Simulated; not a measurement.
## Single-point calculation, with input and output: CsPbCl$_{3}$

- system: CsPbCl$_{3}$ (Pm-3m, 5 atoms in the cell)
- method: DFT, PBE, plane waves, PAW

The structure was built on a prototype by a generator; it need not be a known phase.

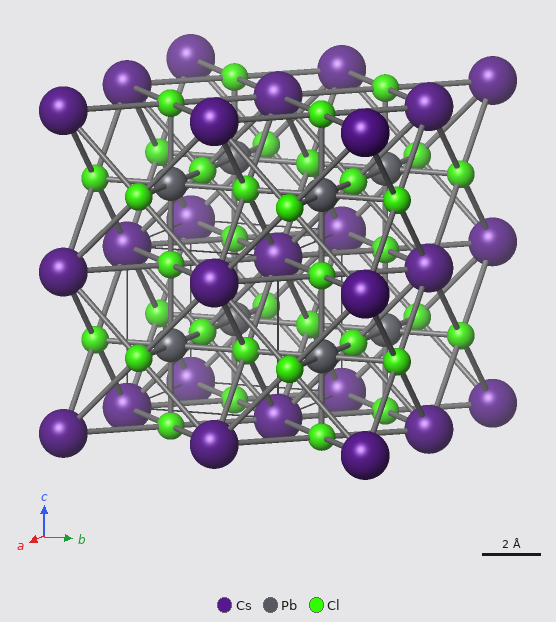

*The structure as given in the input (ball-and-stick view of the cell of the calculation, repeated 2 × 2 × 2, seen slightly off an axis). An atom can appear more than once, as a periodic image.*

## Input
```yaml
crystal:
  lattice:
    - [5.7356751395, 0.0, 0.0]
    - [0.0, 5.7356751395, 0.0]
    - [0.0, 0.0, 5.7356751395]
  atoms:
    - { symbol: Cs, position: [0.0, 0.0, 0.0] }
    - { symbol: Pb, position: [0.5, 0.5, 0.5] }
    - { symbol: Cl, position: [0.0, 0.5, 0.5] }
    - { symbol: Cl, position: [0.5, 0.5, 0.0] }
    - { symbol: Cl, position: [0.5, 0.0, 0.5] }
basis:
  ecutwfc: 420
  ecutrho_ratio: 4
kpoints:
  mp_grid: { grid: [6, 6, 6] }
hamiltonian:
  xc: pbe
scf:
  occupations: { method: gaussian, width: 0.05 }
  mixing: { algorithm: broyden, beta: 1.5, ndim: 1, preconditioner: none }
  max_iter: 60
output:
  forces: true
  stress: true
```

Launch command:
```bash
dft run input.yaml --threads 4 --pin off --max-ram 7168MiB --backend cpu --events-out ev --progress --plain --runs-dir out
```

## What the program printed
```
Error: invalid value for `scf.mixing.beta`: must be finite and in (0, 1]; got 1.5
```

## What the run reported

- outcome: refused by the program
- space group (tolerance 0.01 Å): Pm-3m (221)
- hardware: 4 threads of Arm Neoverse V2, 24 GiB of memory available, shared host

A setting was made wrong on purpose: mixing far too strong (`scf.mixing`). Undamped mixing lets the charge slosh. The program refused the input: “invalid value for `scf.mixing.beta`: must be finite and in (0, 1]; got 1.5”

Timing: the run behind this (5 atoms in its input) lasted 0.02 s of wall time on 4 threads of Arm Neoverse V2. The machine was shared with other jobs. The program was a development build.
